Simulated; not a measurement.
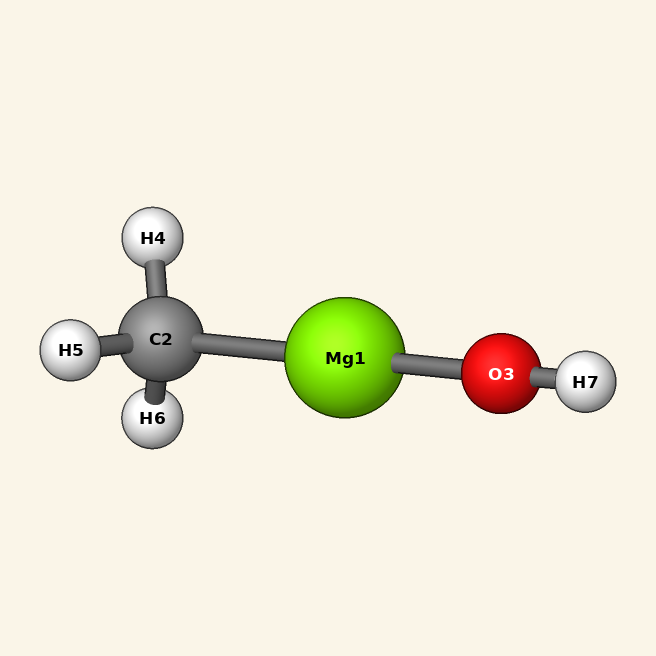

The questions are on Mulliken charges. The computed structure is the end point of a PBE0-D4/def2-TZVP optimisation. Level of theory: RKS PBE0-D4/def2-TZVP.

Give the Mulliken charges atom by atom.

| atom | value (e) |
| --- | --- |
| Mg1 | 0.85 |
| C2 | −0.80 |
| O3 | −0.79 |
| H4 | 0.15 |
| H5 | 0.15 |
| H6 | 0.15 |
| H7 | 0.30 |

Mulliken values depend strongly on the basis set and can even reverse the polarity of a bond.

Timing: the PBE0-D4/def2-TZVP vibrational analysis behind this (7 atoms in its input) took 20 s of wall time on 4 threads of Intel Xeon Platinum 8375C. The host was shared, and the program was a development build.
